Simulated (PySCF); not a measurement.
Run report: Si$_{2}$NH$_{7}$ (charge +1), single-point calculation

Si$_{2}$NH$_{7}$ ((H3Si)2NH), charge +1, multiplicity 2, computed with RPA (r2SCAN)/def2-SVP, UKS (PySCF 2.14.0).

The geometry is that of the parent species in another charge or spin state. The geometry comes from this level: GFN2-xTB.

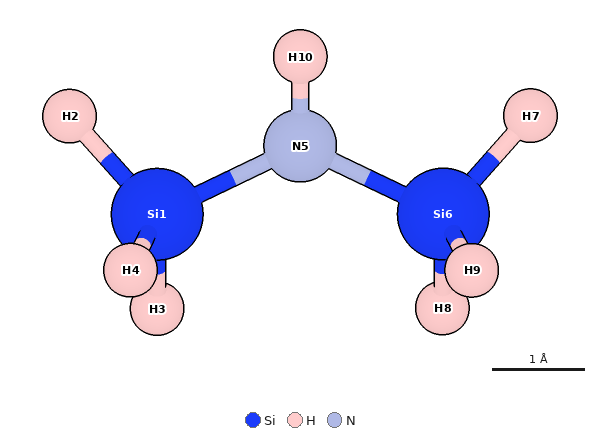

Fig. 1: The input geometry (ball-and-stick view, seen on its broad side; atoms are numbered from 1 in the order of the input). Bond lengths as drawn: H–N 1.01 Å, H–Si 1.46 to 1.47 Å and N–Si 1.73 Å.

**Input file (job.py)**
```python
from pyscf import gto, dft
from pyscf.gw.urpa import URPA

mol = gto.M(
    atom='geometry.xyz',
    verbose=3,
    spin=1,
    basis='def2-svp',
    charge=1,
    max_memory=1860,
)

calc0 = dft.UKS(mol, xc='r2scan')
calc0.conv_tol = 0.0001
calc0.grids.level = 4
calc0.kernel()

rpa = URPA(calc0, frozen=11)
rpa.kernel()
e_exx = calc0.to_hf().energy_tot(calc0.make_rdm1())
etot = e_exx + rpa.e_corr
print('Final energy', etot)
```

**File geometry.xyz**
```
10

Si    -0.516810     0.992300     1.098270
H      0.314080     1.825960     1.968100
H     -1.298170     1.783360     0.150960
H     -1.416140     0.160270     1.908070
N      0.589860     0.035240     0.171660
Si     0.270210    -0.966440    -1.204490
H      1.582650    -1.333950    -1.738510
H     -0.509090    -0.166690    -2.146670
H     -0.481680    -2.174200    -0.840610
H      1.465080    -0.155840     0.633240
```

Command:
```bash
OMP_NUM_THREADS=1 python job.py
```

**Log**
```
WARN: HOMO -0.314003742815146 >= LUMO -0.314003742815146

converged SCF energy = -637.313179230795  <S^2> = 0.75902569  2S+1 = 2.0090054
E(URPA) = -636.011355967113  E_corr = -0.64850285692092  E_hf = -635.362853110192
Final energy -636.4935923789398
```

**Key numbers**

| quantity | value |
| --- | --- |
| outcome | converged |
| total energy | −636.493592 hartree |
| SCF energy | −637.313179 hartree |
| correlation energy | −0.648503 hartree |
| basis functions | 85 |
| ⟨S²⟩ | 0.759 |
| hardware | 1 thread of Arm Neoverse V1, 24 GiB of memory available, shared host |
| wall time | 35 s |
| peak memory | 0.48 GiB |

The record of the run, not the program, notes: dipole of an ion depends on the origin.
